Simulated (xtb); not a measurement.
# C2H8OSi: single-point calculation

The run: single-point calculation of C2H8OSi, SMILES OCC[SiH3]. Method and program: GFN2-xTB (xtb 6.7.1 later snapshot).

The run did not end well. The geometry comes from this level: GFN2-xTB.

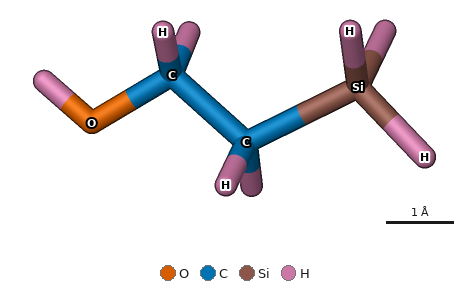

Figure 1. The structure as given in the input (stick view, seen at a tilt). Bond lengths as drawn: C–C 1.52 Å, C–H 1.09 to 1.10 Å, C–O 1.41 Å, C–Si 1.90 Å, H–O 0.96 Å and H–Si 1.46 to 1.47 Å.

**Outcome**

| quantity | value |
| --- | --- |
| outcome | not converged |
| electrons treated | 26 |
| basis functions | 30 |
| HOMO | −11.05 eV |
| LUMO | −5.03 eV |
| hardware | 1 thread of Arm Neoverse V1, 24 GiB of memory available, shared host |
| peak memory | 0.072 GiB |

**What went wrong**

Settings noted for this run: method = gfn2-xtb; task = energy; x = {"max_iter": 3}. The run did not converge. Its last values aren't those of a finished run.

**The input (start.xyz)**
```
12
C2H8OSi
O     -2.162490     0.697030     0.507420
C     -0.831940     0.750310     0.032170
C     -0.179160    -0.601550     0.265070
Si     1.622220    -0.669380    -0.328540
H     -2.590100     1.545910     0.357210
H     -0.271450     1.534710     0.561700
H     -0.821920     0.992380    -1.040750
H     -0.778530    -1.357990    -0.244080
H     -0.241020    -0.827530     1.330480
H      2.420010     0.328280     0.389210
H      2.150070    -2.007960    -0.065390
H      1.684300    -0.384210    -1.764510
```

**File xtb.inp**
```
$scc
   maxiterations=3
$end
```

Launch command:
```bash
xtb start.xyz --uhf 0 -I xtb.inp --scc > out.txt 2> xtb.err
```

**Output**
```
* xtb version 6.7.1
   ID    Z sym.   atoms
    1    8 O      1
    2    6 C      2, 3
    3   14 Si     4
    4    1 H      5-12

           -------------------------------------------------
          |                Calculation Setup                |
           -------------------------------------------------

          program call               : xtb start.xyz --uhf 0 -I xtb.inp --scc
          coordinate file            : start.xyz
          omp threads                :                     1

           -------------------------------------------------
          |                 G F N 2 - x T B                 |
           -------------------------------------------------

      * Hamiltonian:
        H0-scaling (s, p, d)           1.850000    2.230000    2.230000
        zeta-weighting                 0.500000
      * Dispersion:
        s8                             2.700000
        a1                             0.520000
        a2                             5.000000
        s9                             5.000000
      * Repulsion:
        kExp                           1.500000    1.000000
        rExp                           1.000000
      * Coulomb:
        alpha                          2.000000
        third order                    shell-resolved
        anisotropic                    true
        a3                             3.000000
        a5                             4.000000
        cn-shift                       1.200000
        cn-exp                         4.000000
        max-rad                        5.000000

          ...................................................
          :                      SETUP                      :
          :.................................................:
          :  # basis functions                  30          :
          :  # atomic orbitals                  29          :
          :  # shells                           17          :
          :  # electrons                        26          :
          :  max. iterations                     3          :
          :  Hamiltonian                  GFN2-xTB          :
          :  restarted?                      false          :
          :  GBSA solvation                  false          :
          :  PC potential                    false          :
          :  electronic temp.          300.0000000     K    :
          :  accuracy                    1.0000000          :
          :  -> integral cutoff          0.2500000E+02      :
          :  -> integral neglect         0.1000000E-07      :
          :  -> SCF convergence          0.1000000E-05 Eh   :
          :  -> wf. convergence          0.1000000E-03 e    :
          :  Broyden damping             0.4000000          :
          :  net charge                          0          :
          :  unpaired electrons                  0          :
          ...................................................

 iter      E             dE          RMSdq      gap      omega  full diag
   1    -14.1947826 -0.141948E+02  0.544E+00    6.92       0.0  T
   2    -14.2775682 -0.827856E-01  0.230E+00    5.52       1.0  T
   3    -14.2787600 -0.119176E-02  0.183E+00    6.02       1.0  T

   *** convergence criteria cannot be satisfied within 3 iterations ***

         #    Occupation            Energy/Eh            Energy/eV
      -------------------------------------------------------------
         1        2.0000           -0.7301916             -19.8695
       ...           ...                  ...                  ...
         7        2.0000           -0.5051969             -13.7471
         8        2.0000           -0.4643819             -12.6365
         9        2.0000           -0.4515313             -12.2868
        10        2.0000           -0.4326472             -11.7729
        11        2.0000           -0.4322342             -11.7617
        12        2.0000           -0.4135320             -11.2528
        13        2.0000           -0.4061324             -11.0514 (HOMO)
        14                         -0.1847242              -5.0266 (LUMO)
        15                         -0.1760004              -4.7892
        16                         -0.1757805              -4.7832
        17                         -0.0914806              -2.4893
        18                         -0.0834256              -2.2701
       ...                                ...                  ...
        29                          0.6983610              19.0034
      -------------------------------------------------------------
                  HL-Gap            0.2214082 Eh            6.0248 eV
             Fermi-level           -0.2954283 Eh           -8.0390 eV

 SCC (total)                   0 d,  0 h,  0 min,  0.003 sec
 SCC setup                      ...        0 min,  0.000 sec (  2.494%)
 Dispersion                     ...        0 min,  0.000 sec (  1.807%)
 classical contributions        ...        0 min,  0.000 sec (  0.347%)
 integral evaluation            ...        0 min,  0.001 sec ( 21.123%)
 iterations                     ...        0 min,  0.001 sec ( 29.461%)
 molecular gradient             ...        0 min,  0.001 sec ( 41.314%)
 printout                       ...        0 min,  0.000 sec (  3.058%)

########################################################################
[ERROR] Program stopped due to fatal error
-3- Single point calculation terminated
-2- xtb_calculator_singlepoint: Electronic structure method terminated
-1- scf: Self consistent charge iterator did not converge
########################################################################
```

Timing: the xtb run behind this (12 atoms in its input) lasted 0.03 s of wall time on one thread of Arm Neoverse V1. The machine was shared with other jobs.
